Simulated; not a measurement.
# Ti₄CN₃: crystal structure

Ti₄CN₃ (space group Pm3̄m, No. 221); a = 4.192 Å. Cell and atoms were relaxed with LDA.

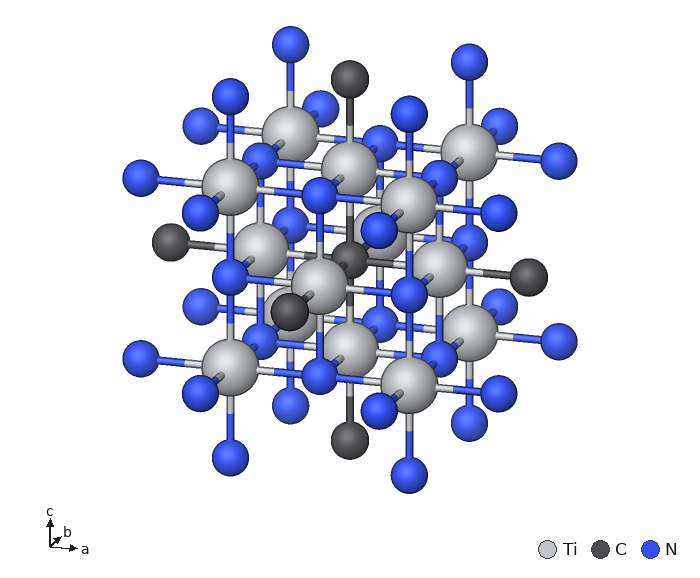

Atoms beyond the cell are drawn where they complete the neighbours of those inside.

Of the 4 Ti atoms in the cell, 1 has six N neighbours, 2.10 Å away, at the corners of a regular octahedron. The other 3 have four N and two C neighbours, 2.10 Å away, at the corners of a regular octahedron. Each C is bound to six Ti. Each N is bound to six Ti. The bonds link all atoms into one three-dimensional net.

With 1 formula unit in a cell of 73.7 Å³ the density is 5.53 g/cm³. The structure was constructed for the calculation and doesn't come from an experiment.

Measured cost: 17 s on 4 threads of Arm Neoverse V2, shared host (cell relaxation, LDA, Ti4CN3, 8 atoms, k-mesh 10×10×10, cutoff 420 eV).
